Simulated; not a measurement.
# TaPtBr6: a trial structure relaxed, part 3 of 4

The task: take a trial cell of TaPtBr6 to zero force and stress.

DFT PBE, scalar-relativistic, plane waves, PAW. The steps go on from the part before.

**5. Spin check on a coarse mesh**

File input.yaml:

```yaml
crystal:
  lattice:
    - [0.0, 5.2669146311, 5.2669146311]
    - [5.2669146311, 0.0, 5.2669146311]
    - [5.2669146311, 5.2669146311, 0.0]
  atoms:
    - { symbol: Ta, position: [0.5, 0.5, 0.5], spin: 1.0 }
    - { symbol: Pt, position: [0.0, 0.0, 0.0], spin: 1.0 }
    - { symbol: Br, position: [0.2578332758, 0.2578332758, 0.7421667242] }
    - { symbol: Br, position: [0.7421667242, 0.7421667242, 0.2578332758] }
    - { symbol: Br, position: [0.7421667242, 0.2578332758, 0.2578332758] }
    - { symbol: Br, position: [0.2578332758, 0.7421667242, 0.7421667242] }
    - { symbol: Br, position: [0.2578332758, 0.7421667242, 0.2578332758] }
    - { symbol: Br, position: [0.7421667242, 0.2578332758, 0.7421667242] }
basis:
  ecutwfc: 420
kpoints:
  mp_grid: { grid: [4, 4, 4] }
hamiltonian:
  xc: pbe
scf:
  occupations: { method: gaussian, width: 0.1 }
  lower_state_search: "off"
output:
  forces: true
  stress: true
  eigenvalues: true
  populations: true
magnetization:
  spin_polarized: true
```

On the command line:

```
$ dft run input.yaml --threads 1 --pin off --max-ram 2048MiB --backend cpu --events-out ev --progress --plain --runs-dir out
```

The log of the run (excerpt; [...] marks lines left out):

```text
[...]
SCF converged after 16 iterations
Magnetization: 0.3626 μB (36.6813 up, 36.3187 down)
Absolute magnetization: 0.3674 μB (∫|ρ↑−ρ↓|, with the PAW one-centre terms)
Spin contamination: 0.0007 ħ² per cell (⟨S²⟩ above its minimum at these occupations)
[...]
Free energy (F): -39157.495035 eV
[...]
E sigma→0 (E₀):  -39157.481070 eV
Entropy (-TS):   -0.027931 eV (-3.491 meV/atom)
Fermi energy:    2.814923 eV
[...]
  P = ⅓ Tr σ = -0.3632 GPa (-3.632 kbar)
--- Band table (eV; the first three rows and the last of 16) ---
[...]
--- Löwdin populations: 8 sites ---
  site symbol       q [e]    m [muB]
     0     Ta     12.2189     0.0291
     1     Pt     17.6540     0.2319
     2     Br      7.1324     0.0158
     3     Br      7.1324     0.0158
     4     Br      7.1324     0.0158
     5     Br      7.1324     0.0158
     6     Br      7.1324     0.0158
     7     Br      7.1324     0.0158
  spilling = 0.004558 (of n_electrons = 73.000000)
```

Run time: 18 s. Hardware: 1 thread of AMD EPYC 7B13 (Zen 3), shared host; peak memory 0.7 GiB.

Site by site:

```csv
atom,moment in the atom's sphere (μB),Löwdin electrons
Ta1,0.02,12.22
Pt2,0.23,17.65
Br3,0.01,7.13
Br4,0.01,7.13
Br5,0.01,7.13
Br6,0.01,7.13
Br7,0.01,7.13
Br8,0.01,7.13
```

The Löwdin counts miss 0.33 of the 73 electrons, which the atomic orbitals do not span, so they are no charges.

The same cell is solved with trial moments on Pt and Ta. The largest site moment that stays is 0.23 μB and the cell's total 0.36 μB. The workflow keeps spin only above 0.25 μB on a site, so the next run goes without spin, although a moment survived, so a magnetic state may lie a little lower.

**6. Full relaxation**

The end of the coarse run is made exact in the group found at a tolerance of 0.06 Å and reduced to its primitive cell.

Edit input.yaml of step 5 so:

```diff
@@ -6,4 +6,4 @@
   atoms:
-    - { symbol: Ta, position: [0.5, 0.5, 0.5], spin: 1.0 }
-    - { symbol: Pt, position: [0.0, 0.0, 0.0], spin: 1.0 }
+    - { symbol: Ta, position: [0.5, 0.5, 0.5] }
+    - { symbol: Pt, position: [0.0, 0.0, 0.0] }
     - { symbol: Br, position: [0.2578332758, 0.2578332758, 0.7421667242] }
@@ -17,3 +17,3 @@
 kpoints:
-  mp_grid: { grid: [4, 4, 4] }
+  mp_grid: { grid: [6, 6, 6] }
 hamiltonian:
@@ -22,3 +22,2 @@
   occupations: { method: gaussian, width: 0.1 }
-  lower_state_search: "off"
 output:
@@ -27,4 +26,10 @@
   eigenvalues: true
-  populations: true
-magnetization:
-  spin_polarized: true
+  write_density: true
+  write_potential: true
+  elf: true
+  volumetric_format: npy
+relax:
+  adjacent_minimum: "off"
+  f_tol: 0.01
+  max_steps: 80
+  cell: { stress_tol: 0.05 }
```

On the command line:

```
$ dft run input.yaml --threads 1 --pin off --max-ram 2048MiB --backend cpu --events-out ev --progress --plain --runs-dir out
```

The log of the run:

```text
Warning: RAYON_NUM_THREADS=1 ignored (pool sized by the plan → 1); use --threads N
[... 10 set-up lines as earlier in the session ...]
Crystal: 8 atoms, lattice volume = 292.213 Å³
Basis set: ecut = 420 eV, 5769 PW (Γ), exchange–correlation on 100×100×100 points (8 copies of the dense FFT grid, shifted against one another)
Bands: 45, of which v1, the nominal top of the filled ones, is band 37 counted from 1 (36 counted from 0)
[... 1 set-up line as earlier in the session ...]
Space group: Fm-3m (ITA 225), of the structure as read, at distance tolerance 6.6e-5 Å
k-points: 16 of 216
[... 10 set-up lines as earlier in the session ...]
SCF iter   1: F=—  HF=-39157.486580 eV  |F-HF|=—  |Δ(HF+E_count)|=         —  Δρ=2.54e-3  dr2=6.11e-2  ethr=1.77e-3  ⟨swp⟩=10.0  Hψ=3331  notcnv=0
preconditioner: auto → LDOS  [metal: Δε(μ)=0.096 eV  Ē_g=8.303 eV  σ=0.100 eV  W_gap=0.44  n_scr=58 (ndim 8)  ℏωp=16.4 eV  f_vac=0.236  D(μ)=6.05/eV (n_scr^D=26)  β→1.0]
SCF iter   2: F=—  HF=-39157.494561 eV  |F-HF|=—  |Δ(HF+E_count)|=   7.98e-3  Δρ=1.92e-3  dr2=2.79e-2  ethr=8.37e-5  ⟨swp⟩=2.2  Hψ=1302  notcnv=0  defer=29
SCF iter   3: F=—  HF=-39157.491181 eV  |F-HF|=—  |Δ(HF+E_count)|=   3.38e-3  Δρ=7.57e-4  dr2=4.53e-3  ethr=3.82e-5  ⟨swp⟩=2.0  Hψ=986  notcnv=0  defer=29
SCF iter   4: F=—  HF=-39157.490909 eV  |F-HF|=—  |Δ(HF+E_count)|=   2.71e-4  Δρ=5.98e-4  dr2=1.91e-3  ethr=6.21e-6  ⟨swp⟩=1.1  Hψ=664  notcnv=0  defer=29
SCF iter   5: F=—  HF=-39157.490756 eV  |F-HF|=—  |Δ(HF+E_count)|=   1.53e-4  Δρ=2.95e-4  dr2=6.37e-4  ethr=2.62e-6  ⟨swp⟩=2.6  Hψ=1012  notcnv=0  defer=29
SCF iter   6: F=—  HF=-39157.490676 eV  |F-HF|=—  |Δ(HF+E_count)|=   8.06e-5  Δρ=5.17e-5  dr2=1.22e-5  ethr=8.73e-7  ⟨swp⟩=2.0  Hψ=984  notcnv=0  defer=29
SCF iter   7: F=—  HF=-39157.490591 eV  |F-HF|=—  |Δ(HF+E_count)|=   8.48e-5  Δρ=8.41e-6  dr2=1.19e-7  ethr=1.68e-8  ⟨swp⟩=2.4  Hψ=1094  notcnv=0  defer=28
SCF iter   8: F=-39157.490591 eV  HF=-39157.490591 eV  |F-HF|=3.13e-9  |Δ(HF+E_count)|=   7.35e-8  Δρ=1.46e-6  dr2=3.79e-9  ethr=1.37e-10  ⟨swp⟩=16.9  Hψ=5948  notcnv=0
SCF 1 converged in 8 iterations: F = -39157.490591 eV  dr2 = 3.79e-9
relax step   1: F+E_penalty+E_count = -39157.49059098 eV  Δ(F+E_penalty+E_count) = +0.000e0 eV  max|allowed force component| = 8.126e-3 eV/Å  Δτ_max = 0.0000 Å  P = -0.378 GPa  Ω = 292.213 Å³  (8 SCF iters, dr2 threshold 1.00e-7 eV, accepted)
Crystal: 8 atoms, lattice volume = 287.638 Å³
Basis set: ecut = 420 eV, 5601 PW (Γ), exchange–correlation on 100×100×100 points (8 copies of the dense FFT grid, shifted against one another)
[... 2 set-up lines as earlier in the session ...]
iter 1 solved again at ethr=2.29e-5 eV; its pass at ethr=3.10e-3 eV (dr2=1.67e-2 eV) is discarded
SCF iter   1: F=—  HF=-39157.495892 eV  |F-HF|=—  |Δ(HF+E_count)|=         —  Δρ=1.15e-3  dr2=1.66e-2  ethr=2.29e-5  ⟨swp⟩=1.4  Hψ=3415  notcnv=0
preconditioner: auto → LDOS  [metal: Δε(μ)=0.098 eV  Ē_g=8.331 eV  σ=0.100 eV  W_gap=0.45  n_scr=58 (ndim 8)  ℏωp=16.5 eV  f_vac=0.230  D(μ)=5.96/eV (n_scr^D=26)  β→1.0]
SCF iter   2: F=—  HF=-39157.494657 eV  |F-HF|=—  |Δ(HF+E_count)|=   1.23e-3  Δρ=9.37e-4  dr2=7.80e-3  ethr=2.27e-5  ⟨swp⟩=2.0  Hψ=1057  notcnv=0
SCF iter   3: F=—  HF=-39157.493659 eV  |F-HF|=—  |Δ(HF+E_count)|=   9.99e-4  Δρ=2.07e-4  dr2=3.21e-4  ethr=1.07e-5  ⟨swp⟩=2.4  Hψ=1065  notcnv=0
SCF iter   4: F=—  HF=-39157.493567 eV  |F-HF|=—  |Δ(HF+E_count)|=   9.18e-5  Δρ=1.59e-4  dr2=1.33e-4  ethr=4.40e-7  ⟨swp⟩=2.2  Hψ=1040  notcnv=0
SCF iter   5: F=—  HF=-39157.493558 eV  |F-HF|=—  |Δ(HF+E_count)|=   9.07e-6  Δρ=9.17e-5  dr2=4.95e-5  ethr=1.82e-7  ⟨swp⟩=1.0  Hψ=720  notcnv=0
SCF iter   6: F=—  HF=-39157.493553 eV  |F-HF|=—  |Δ(HF+E_count)|=   5.06e-6  Δρ=2.05e-5  dr2=1.73e-6  ethr=6.78e-8  ⟨swp⟩=2.0  Hψ=818  notcnv=0
SCF iter   7: F=-39157.493553 eV  HF=-39157.493553 eV  |F-HF|=7.04e-9  |Δ(HF+E_count)|=   6.97e-8  Δρ=3.29e-6  dr2=3.24e-8  ethr=4.89e-10  ⟨swp⟩=13.4  Hψ=5871  notcnv=0
SCF 2 converged in 7 iterations: F = -39157.493553 eV  dr2 = 3.24e-8
relax step   2: F+E_penalty+E_count = -39157.49355262 eV  Δ(F+E_penalty+E_count) = -2.962e-3 eV  max|allowed force component| = 3.906e-2 eV/Å  Δτ_max = 0.0036 Å  P = +0.233 GPa  Ω = 287.638 Å³  energy of the carried Pulay correction = +4.170e-4 eV  (7 SCF iters, dr2 threshold 3.57e-7 eV, accepted)
Crystal: 8 atoms, lattice volume = 289.107 Å³
Basis set: ecut = 420 eV, 5673 PW (Γ), exchange–correlation on 100×100×100 points (8 copies of the dense FFT grid, shifted against one another)
iter 1 solved again at ethr=2.74e-6 eV; its pass at ethr=3.10e-3 eV (dr2=2.00e-3 eV) is discarded
SCF iter   1: F=—  HF=-39157.494916 eV  |F-HF|=—  |Δ(HF+E_count)|=         —  Δρ=4.07e-4  dr2=2.14e-3  ethr=2.74e-6  ⟨swp⟩=2.0  Hψ=3141  notcnv=0
preconditioner: auto → LDOS  [metal: Δε(μ)=0.098 eV  Ē_g=8.327 eV  σ=0.100 eV  W_gap=0.45  n_scr=58 (ndim 8)  ℏωp=16.5 eV  f_vac=0.233  D(μ)=5.99/eV (n_scr^D=26)  β→1.0]
SCF iter   2: F=—  HF=-39157.494765 eV  |F-HF|=—  |Δ(HF+E_count)|=   1.51e-4  Δρ=3.48e-4  dr2=1.16e-3  ethr=2.74e-6  ⟨swp⟩=2.0  Hψ=1071  notcnv=0
SCF iter   3: F=—  HF=-39157.494614 eV  |F-HF|=—  |Δ(HF+E_count)|=   1.51e-4  Δρ=4.94e-5  dr2=1.86e-5  ethr=1.59e-6  ⟨swp⟩=2.4  Hψ=1060  notcnv=0
SCF iter   4: F=—  HF=-39157.494520 eV  |F-HF|=—  |Δ(HF+E_count)|=   9.39e-5  Δρ=3.10e-5  dr2=4.79e-6  ethr=2.54e-8  ⟨swp⟩=2.4  Hψ=1122  notcnv=0
SCF iter   5: F=—  HF=-39157.494520 eV  |F-HF|=—  |Δ(HF+E_count)|=   2.54e-7  Δρ=1.80e-5  dr2=1.96e-6  ethr=6.56e-9  ⟨swp⟩=1.1  Hψ=721  notcnv=0
SCF iter   6: F=—  HF=-39157.494520 eV  |F-HF|=—  |Δ(HF+E_count)|=   1.58e-7  Δρ=9.15e-6  dr2=4.77e-7  ethr=2.68e-9  ⟨swp⟩=1.1  Hψ=721  notcnv=0
SCF iter   7: F=-39157.494520 eV  HF=-39157.494520 eV  |F-HF|=1.96e-10  |Δ(HF+E_count)|=   4.50e-8  Δρ=9.47e-7  dr2=1.94e-9  ethr=1.86e-10  ⟨swp⟩=11.6  Hψ=5199  notcnv=0
SCF 3 converged in 7 iterations: F = -39157.494520 eV  dr2 = 1.94e-9
relax step   3: F+E_penalty+E_count = -39157.49451991 eV  Δ(F+E_penalty+E_count) = -9.673e-4 eV  max|allowed force component| = 5.527e-4 eV/Å  Δτ_max = 0.0005 Å  P = -0.005 GPa  Ω = 289.107 Å³  energy of the carried Pulay correction = +2.824e-4 eV  (7 SCF iters, dr2 threshold 1.35e-7 eV, accepted)
[... 1 set-up line as earlier in the session ...]
iter 1 solved again at ethr=1.95e-6 eV; its pass at ethr=3.10e-3 eV (dr2=1.42e-3 eV) is discarded
SCF iter   1: F=—  HF=-39157.494325 eV  |F-HF|=—  |Δ(HF+E_count)|=         —  Δρ=1.02e-5  dr2=5.18e-8  ethr=1.95e-6  ⟨swp⟩=3.2  Hψ=5082  notcnv=0
eigensolver tolerance schedule: the retry pair's looser diagonalisation over-reported the residual by 27444.42 of it (diagonalisation noise at an unbounded share of the residual, at the tolerance the schedule requests for it); recorded, not acted on — ethr = c·dr2/N_el stays at c = 1.0e-1
preconditioner: auto → LDOS  [metal: Δε(μ)=0.098 eV  Ē_g=8.320 eV  σ=0.100 eV  W_gap=0.45  n_scr=58 (ndim 8)  ℏωp=16.5 eV  f_vac=0.232  D(μ)=5.98/eV (n_scr^D=26)  β→1.0]
SCF iter   2: F=—  HF=-39157.494241 eV  |F-HF|=—  |Δ(HF+E_count)|=   8.36e-5  Δρ=3.31e-6  dr2=2.33e-8  ethr=7.10e-11  ⟨swp⟩=4.2  Hψ=2184  notcnv=0
SCF iter   3: F=—  HF=-39157.494241 eV  |F-HF|=—  |Δ(HF+E_count)|=   5.86e-9  Δρ=8.63e-7  dr2=1.43e-9  ethr=3.20e-11  ⟨swp⟩=2.4  Hψ=1256  notcnv=0
SCF iter   4: F=—  HF=-39157.494241 eV  |F-HF|=—  |Δ(HF+E_count)|=  1.96e-10  Δρ=3.35e-7  dr2=6.01e-10  ethr=1.96e-12  ⟨swp⟩=2.0  Hψ=1148  notcnv=0
SCF iter   5: F=-39157.494241 eV  HF=-39157.494241 eV  |F-HF|=7.28e-12  |Δ(HF+E_count)|=  1.67e-10  Δρ=7.65e-8  dr2=2.55e-11  ethr=1.00e-12  ⟨swp⟩=7.9  Hψ=4340  notcnv=0
SCF 4 converged in 5 iterations: F = -39157.494241 eV  dr2 = 2.55e-11
relax step   4: F+E_penalty+E_count = -39157.49424100 eV  Δ(F+E_penalty+E_count) = +2.789e-4 eV  max|allowed force component| = 5.291e-4 eV/Å  Δτ_max = 0.0000 Å  P = -0.004 GPa  Ω = 289.107 Å³  stress off target by 4.14e-3 GPa  SCF on the basis re-selected at this cell (its energy is not comparable with the rows above)  (5 SCF iters)
basis re-selected at this cell: Δ(F+E_penalty+E_count) = +2.789e-4 eV, ΔP = +0.000 GPa vs the last step (what re-selecting the basis moved, of the pressure what is left beyond the Pulay correction that the steps carried, after the strain that the cell walked since its last selection, with what the two solves' SCF thresholds leave and, on support functions, any second-order correction that the steps lacked; it is no measure of the basis error at this ecutwfc). This SCF's stress stands 4.14e-3 GPa from its target on what of the cell is left free (relax.cell.stress_tol is 5.00e-2 GPa) and its largest allowed force component is 5.29e-4 eV/Å (relax.f_tol is 1.00e-2 eV/Å): within both
WARN: The input density's exchange-correlation potential varies sharply where the density is thin. Do not read a vacuum level from v_tot or v_xc, or from such a field of the output density. On a cell that repeats whose density bears no net charge and no dipole along the vacuum's axis use v_es (v_loc + v_h of the components); under efield.dipole_correction with no amplitude use v_es + v_field, which holds any external_charges[].barrier, or the levels of the report's work_function block, which leave it out; under a non-zero efield.amplitude the vacuum is tilted and has no level; on a cell that repeats and bears such a dipole with no correction it is tilted too, and efield.dipole_correction with no amplitude gives each side of its ramp a level where efield: is served; in a cell that repeats whose density bears a net charge (total_charge, or a fill off its count) it is curved and has none; of a slab under crystal.periodic whose density bears no net charge use v_es, which has a level on each side, short of where the two are joined; of another it falls or rises all the way out and has none; of a slab beside external_charges read slab_vacuum_level instead, which it has where they leave it neutral. The grid or the basis barely resolves most such structure, and the values can differ between equally converged runs; as a rule a tighter scf.convergence.dr2_threshold does not remove it. Where the density itself ripples (under the LDA too) a higher basis.ecutwfc lessens it. The files hold the spikes' plane waves up to the density's cutoff. Files: v_tot and the like, and their columns of v_z.tsv (output.write_potential); v_xc and the like, and their columns of v_comp_z.tsv (output.write_potential_components); where files of the output density stand in their place, no point of their own thin density is over the threshold below, and this is of outcome.potential() and, of a run that writes arrays (npy), the arrays of these names. Measured: with its Gaussian average of σ = 0.25 Å subtracted twice, the exchange-correlation potential is over 0.1 eV at 612 of the grid points where the equally averaged density (valence and model cores) is under 1e-3 e/Å³, and 0.949 eV at the most among them, at an averaged density of 5.0e-4 e/Å³. See output.write_potential in the manual, Limitations
SCF converged after 5 iterations
Free energy (F): -39157.494241 eV
Harris-Foulkes:  -39157.494241 eV  (|F-HF|=7.28e-12)
Internal energy: -39157.464324 eV  (E = F + TS)
E sigma→0 (E₀):  -39157.479283 eV
Entropy (-TS):   -0.029917 eV (-3.740 meV/atom)
Fermi energy:    3.086219 eV
--- Per-component energies (eV) ---
  E_band       = -940.345628
  E_kinetic    = 1796.549574
  E_local      = -7215.062181  (includes V_loc(G=0)·N_el)
  E_nonlocal   = 638.635369
  E_hartree    = 2714.376797
  E_xc         = -2059.487165
  E_vxc        = -1118.070889  (∫ρ·V_xc dr)
  E_paw        = -31331.257142  (= ΣΔE_a)
  E_vpaw       = -471.151097  (= ΣTr[D̂ρ^β])
  E_aug_tail   = 0.000330  (compensation charges beyond the density's cutoff)
  E_ewald      = -3701.219907
  E_smearing   = -0.029917  (= −TS)
  E_closure    = -0.000000  (closes the sum)
  Σ components = -39157.494241   (vs F -39157.494241, Δ=0.00e0)
--- Forces (eV/Å), atoms counted from 1 ---
  atom   1  Ta     0.00000000    -0.00000000     0.00000000
  atom   2  Pt    -0.00000000    -0.00000000    -0.00000000
  atom   3  Br    -0.00000000    -0.00000000     0.00052905
  atom   4  Br     0.00000000     0.00000000    -0.00052905
  atom   5  Br     0.00052905    -0.00000000    -0.00000000
  atom   6  Br    -0.00052905     0.00000000     0.00000000
  atom   7  Br    -0.00000000     0.00052905    -0.00000000
  atom   8  Br     0.00000000    -0.00052905     0.00000000
  max |Σ_I F_I| component: 3.23e-17 eV/Å
--- Stress (GPa, compression-positive) ---
       -0.004136       0.000000       0.000000
        0.000000      -0.004136      -0.000000
        0.000000      -0.000000      -0.004136
  P = ⅓ Tr σ = -0.0041 GPa (-0.041 kbar)
--- Band table (eV; the first three rows and the last of 16) ---
  k-point 0: bands = ["-93.9894", "-66.6569", "-48.2927", "-48.2927", "-48.2927", "-33.0726", "-33.0726", "-33.0726", "-12.3498", "-11.6441", "-11.6441", "-11.6298", "-11.6298", "-11.6298", "-3.6377", "-2.0041", "-2.0041", "-1.1431", "-1.1431", "-1.1431", "-1.1089", "-1.1089", "-1.1089", "1.0798", "1.0798", "1.0798", "1.3019", "1.3019", "1.3019", "1.4660", "1.4660", "1.4660", "1.9183", "1.9183", "1.9183", "2.2497", "2.2497", "4.0943", "4.0943", "4.0943", "4.2620", "7.5772", "7.8026", "7.8026", "8.4107"]
  k-point 1: bands = ["-93.9894", "-66.6569", "-48.2927", "-48.2927", "-48.2927", "-33.0726", "-33.0726", "-33.0726", "-12.3147", "-11.6772", "-11.6576", "-11.6576", "-11.6168", "-11.6168", "-3.4831", "-1.9472", "-1.9472", "-1.3193", "-1.1841", "-1.1841", "-1.0469", "-1.0319", "-1.0319", "0.7220", "0.7220", "0.7763", "1.1242", "1.1242", "1.1251", "1.7152", "1.7465", "1.7465", "1.8151", "1.8151", "1.8573", "2.5892", "2.5892", "4.0499", "4.0904", "4.0904", "4.7329", "7.2572", "7.2572", "7.7912", "8.5800"]
  k-point 2: bands = ["-93.9894", "-66.6569", "-48.2927", "-48.2927", "-48.2927", "-33.0726", "-33.0726", "-33.0726", "-12.2235", "-11.7928", "-11.6716", "-11.6716", "-11.6037", "-11.6037", "-3.0557", "-1.7950", "-1.7950", "-1.7871", "-1.3108", "-1.3108", "-0.8672", "-0.8129", "-0.8129", "0.1041", "0.1772", "0.1772", "1.0446", "1.0446", "1.2483", "1.5691", "1.5691", "1.7033", "1.9073", "2.0146", "2.0146", "3.1481", "3.1481", "3.9529", "4.0797", "4.0797", "5.6968", "6.5451", "6.5451", "8.3676", "8.5017"]
  k-point 15: bands = ["-93.9894", "-66.6569", "-48.2927", "-48.2927", "-48.2927", "-33.0726", "-33.0726", "-33.0726", "-12.1388", "-11.8849", "-11.6601", "-11.6438", "-11.6398", "-11.6144", "-2.8850", "-2.6160", "-1.8871", "-1.3241", "-0.9994", "-0.8446", "-0.7315", "-0.6091", "-0.3645", "0.1426", "0.2177", "0.5269", "0.5958", "0.6672", "0.7068", "0.9094", "1.2144", "1.7005", "1.9745", "2.2458", "2.3414", "2.4585", "2.6674", "4.0945", "4.2470", "4.3767", "4.4118", "6.8918", "9.3381", "9.6206", "9.6985"]
--- Relaxed structure (3 steps of the walk, 3 accepted, 1 SCFs on fresh bases) ---
  F+E_penalty+E_count = -39157.49424100 eV   max|allowed force component| = 5.291e-4 eV/Å   (the final SCF, on the basis selected at the relaxed cell)
  cell:  # Å, volume = 289.1067 Å³
    - [2.22922526439182e-34, 5.248187812211919, 5.248187812211919]
    - [5.248187812211919, 1.1910432126893443e-33, 5.248187812211919]
    - [5.248187812211919, 5.248187812211919, 1.5158731797864381e-33]
  atoms:
    - { symbol: Ta, position: [0.5, 0.5, 0.5] }
    - { symbol: Pt, position: [-3.859715252277841e-21, 2.9591150267464895e-20, -2.444486326442789e-20] }
    - { symbol: Br, position: [0.25744234486074713, 0.25744234486074713, 0.7425576551392529] }
    - { symbol: Br, position: [0.7425576551392529, 0.7425576551392529, 0.25744234486074713] }
    - { symbol: Br, position: [0.7425576551392529, 0.25744234486074713, 0.25744234486074713] }
    - { symbol: Br, position: [0.25744234486074713, 0.7425576551392529, 0.7425576551392528] }
    - { symbol: Br, position: [0.25744234486074713, 0.7425576551392529, 0.25744234486074713] }
    - { symbol: Br, position: [0.7425576551392529, 0.25744234486074713, 0.7425576551392528] }
```

It took 42 s on 1 thread of AMD EPYC 7B13 (Zen 3), shared host; peak memory 0.67 GiB.

Step by step:

| step | energy from step 1 (eV/cell) | largest force component (eV/Å) | pressure (GPa) | volume (Å³) |
| --- | --- | --- | --- | --- |
| 1 | 0.0000 | 0.0081 | -0.38 | 292.21 |
| 2 | -0.0030 | 0.0391 | 0.23 | 287.64 |
| 3 | -0.0039 | 0.0006 | 0.00 | 289.11 |
| 4 | -0.0036 | 0.0005 | 0.00 | 289.11 |

Step 1 is the start. Step 4 repeats the geometry before it on a plane-wave basis chosen anew for that cell, so its energy need not be comparable with the rows above.

Lengths and angles in the start's conventional setting:

|  | before | after | change |
| --- | --- | --- | --- |
| a (Å) | 10.534 | 10.496 | -0.4 % |
| b (Å) | 10.534 | 10.496 | -0.4 % |
| c (Å) | 10.534 | 10.496 | -0.4 % |
| volume (Å³/atom) | 36.53 | 36.14 | -1.1 % |
| shortest distance (Å) | 2.551 | 2.546 | -0.2 % |
| space group (0.01 Å) | Fm-3m | Fm-3m | same |

Forces and stress were held to the start's 48 operations: a distortion of lower symmetry was not tested.

The maps below are laid out on this run's own conventional cell (a, b, c = 10.496, 10.496, 10.496 Å).

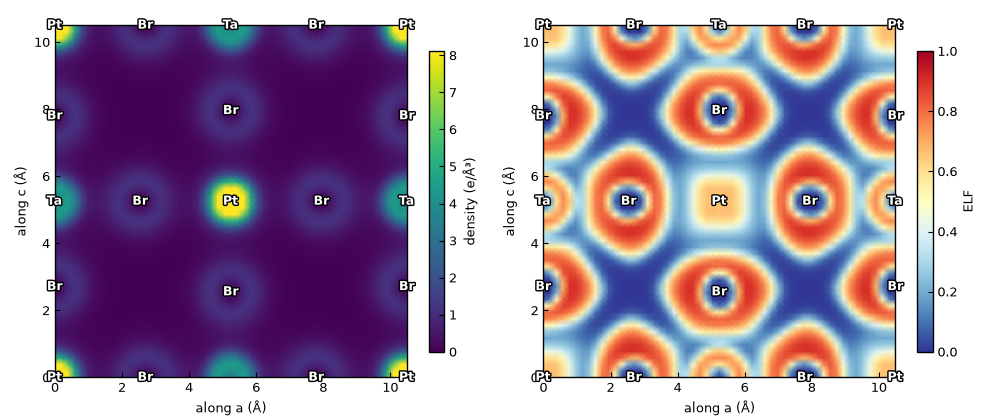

Density (left) and ELF (right) in a lattice plane of the grid's cell (edges 10.50 and 10.50 Å, at 0.000 of the third edge), which holds Ta and Pt and Br. Only atoms in the plane are labelled; the density scale stops at 8.11 e/Å³. Both are smooth fields of the valence electrons: close to the nuclei they are not physical.

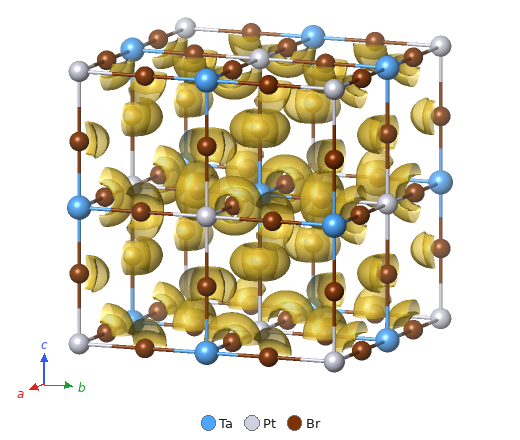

Surface of ELF = 0.85, drawn in one cell.

Maxima of ELF outside the ion cores: 0.91 beside Br, off the lines to its neighbours, 0.8 Å from Br.

(Part 3 of 4 ends here.)
